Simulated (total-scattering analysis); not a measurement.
# Heating hcp Mg: energy and volume

448 atoms of hcp Mg were heated step by step at zero pressure. The method: classical molecular dynamics, EAM Mg potential (Sun et al., Phys. Rev. B 73, 024116 (2006)). Each point is an average over 5.2 ps; the energy holds the mean potential energy and 3/2 kT of motion.

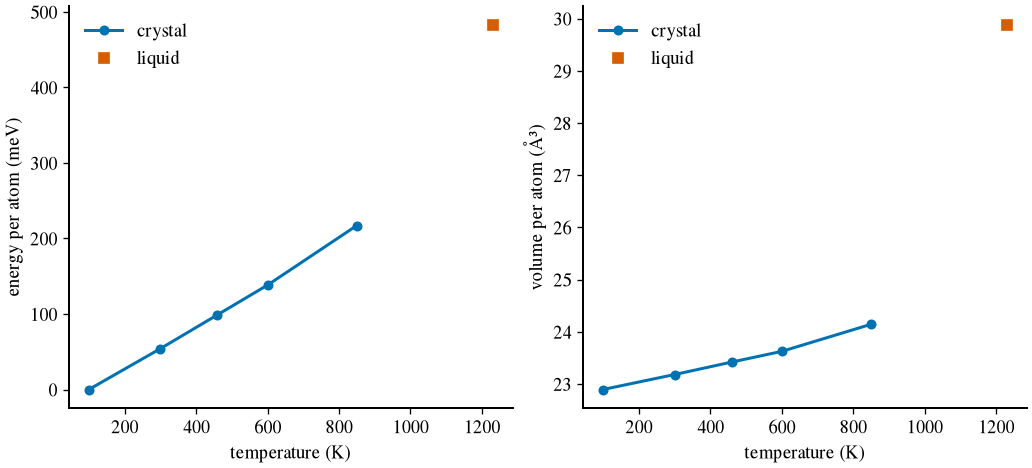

In the crystal the energy rises in a nearly straight line. Up to 460 K its slope is 3.19 k per atom (k is Boltzmann's constant). Classical mechanics gives 3 k for atoms on harmonic springs, half in motion and half in the springs: the rule of Dulong and Petit. The small difference comes from forces that aren't quite harmonic. Quantum effects, which this run leaves out, would lower it at low temperature. The volume per atom grows with it. A straight line up to 460 K means a linear expansion coefficient of 21 × 10⁻⁶ per K (a third of the relative slope of the volume). That is this potential's value, not a measured one. The crystal still holds at 850 K, and the run at 1230 K is liquid. The melting point can't be read off from that: a small perfect crystal without a surface overheats, so it may even lie below 850 K. Against the crystal's line, carried on to 1230 K, the liquid lies about 146 meV per atom higher and takes 20 % more room.

```
T (K)    state  energy from the first point (meV/atom)  volume (Å³/atom)
  100  crystal                                     0.0            22.894
  300  crystal                                    54.1            23.180
  460  crystal                                    98.9            23.419
  600  crystal                                   138.2            23.624
  850  crystal                                   217.1            24.143
 1230   liquid                                   483.3            29.886
```

Unless a measurement is named, the values are calculated.

Measured cost: 36 s on 1 thread of Arm Neoverse V2, shared host (LAMMPS, dynamics of 58052 steps in all, Mg, 448 atoms).
